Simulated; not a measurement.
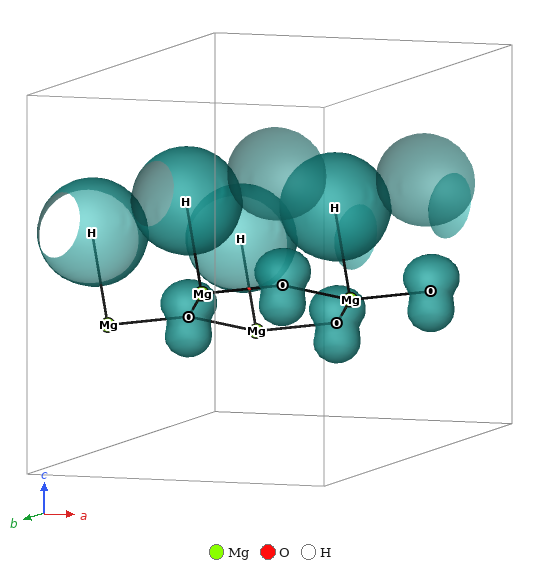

*MgHO (slab). Isosurfaces of the spin density (up minus down) at +0.02 (teal) and −0.02 e/Å³ (pink), seen at an oblique angle. Sticks mark near contacts.*

A point of a scan over the structure, not its minimum; not relaxed (largest force 0.3 eV/Å); PAW files of the earlier set (soft_1); spin-polarised.

These are results of DFT PBE+D3(BJ), scalar-relativistic, plane waves, PAW, not measurements.

The density is the valence pseudo-density of a PAW calculation; it isn't the true density close to the nuclei.

### Describe the spin distribution.

The spin density sits on H: +0.7 μB in one cell of 3 atoms, with smaller moments on other sites: O (up to +0.11 μB): a single local moment. The cell of the calculation (3 atoms) carries 1.0 μB of net spin moment. Only one sign reaches the isovalue.

Run time: a run of the PBE+D3(BJ) relaxation behind this (3 atoms in its input) took 38 s of wall time on one thread of Arm Neoverse V1, with a peak memory of 0.5 GiB. The host was shared with other jobs. The program was a development build.
